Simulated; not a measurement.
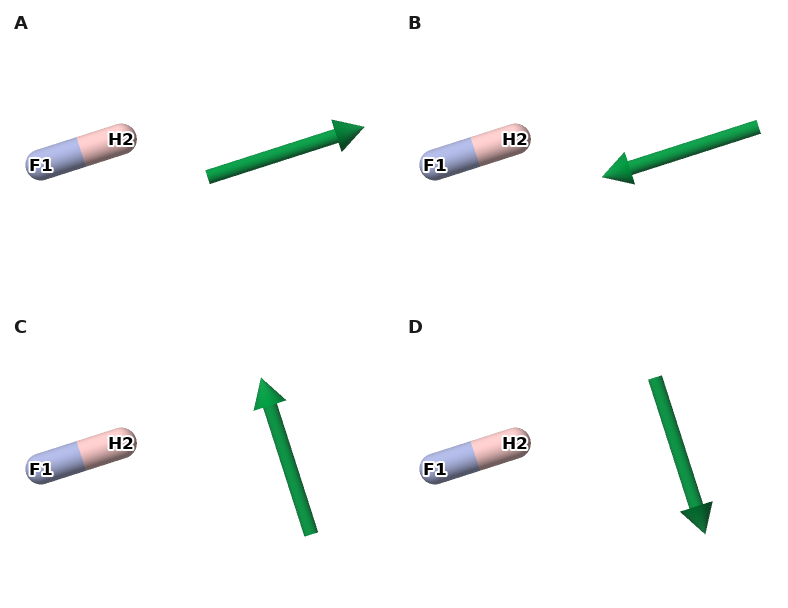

The same molecule four times, each with an arrow. Computed geometry: PBE0-D4/def2-TZVP optimisation. Properties computed with RKS PBE0-D4/def2-TZVP.

**Which arrow points along the dipole moment, from the negative to the positive end?**

A. The dipole moment is 1.93 D; it points from the side of F1 to the side of H2 (the outermost atoms at the two ends).

Time and hardware: the PBE0-D4/def2-TZVP relaxation behind this (2 atoms in its input) took 0.35 s of wall time on 4 threads (processor not recorded). The program was a development build.
